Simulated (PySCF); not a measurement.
| atom | x (Å) | y (Å) | z (Å) |
| --- | --- | --- | --- |
| C | 2.5505 | 1.2119 | -0.0130 |
| C | 2.0624 | 0.0014 | -0.2793 |
| C | 0.6830 | -0.3702 | -0.1943 |
| C | 0.0223 | -1.5445 | -0.4270 |
| C | -1.2809 | -0.9717 | -0.0948 |
| C | -2.5340 | -1.3963 | -0.0439 |
| C | -0.5814 | 0.3211 | 0.1661 |
| C | -1.0365 | 1.4989 | 0.5520 |
| F | -0.2614 | 2.5836 | 0.7460 |
| H | 1.9211 | 2.0263 | 0.2965 |
| H | 3.6025 | 1.4229 | -0.0979 |
| H | 2.7240 | -0.7994 | -0.5893 |
| H | 0.3278 | -2.5258 | -0.7365 |
| H | -2.7881 | -2.4136 | -0.2890 |
| H | -3.3416 | -0.7455 | 0.2425 |
| H | -2.0773 | 1.7100 | 0.7505 |

Geometry: GFN2-xTB.

Theory: PBE0/def2-SVPD, SCF density, gas phase (PySCF).

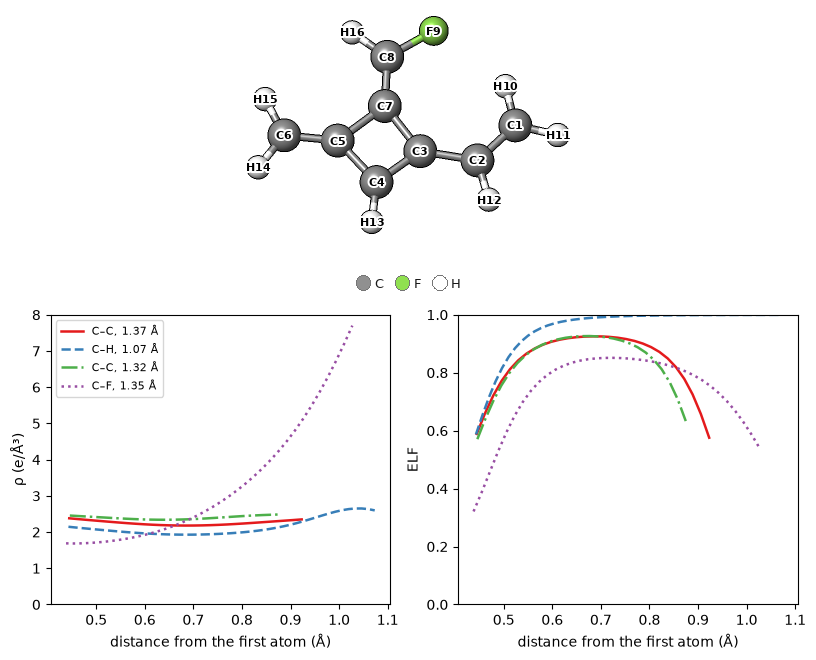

C8H7F. Total electron density and ELF along straight lines between neighbouring atoms. The curves leave out the atomic cores. The structure is drawn too.

What can be read from the curves?

Answer. C–C (1.37 Å): ρ at the midpoint is about 2.2 e/Å³; the ELF peaks at about 0.95 between the atoms (a covalent bond).
C–H (1.07 Å): ρ is about 2 e/Å³ halfway; the ELF climbs to about 1 towards the hydrogen, as it does in any bond to H: an ordinary covalent bond to hydrogen.
C–C (1.32 Å): ρ is about 2.3 e/Å³ halfway; the ELF peaks at about 0.95 between the atoms: a short, multiple covalent bond.
C–F (1.35 Å): ρ at the midpoint is about 2.2 e/Å³, with its minimum of 1.7 e/Å³ about 0.5 Å from C; the ELF peaks at about 0.85 between the atoms (a shared but strongly polarised pair).

The TDDFT PBE0/def2-SVPD run behind this (16 atoms in its input) took 52 s of wall time on one thread of Arm Neoverse V1, with a peak memory of 0.93 GiB. The host was shared with other jobs.
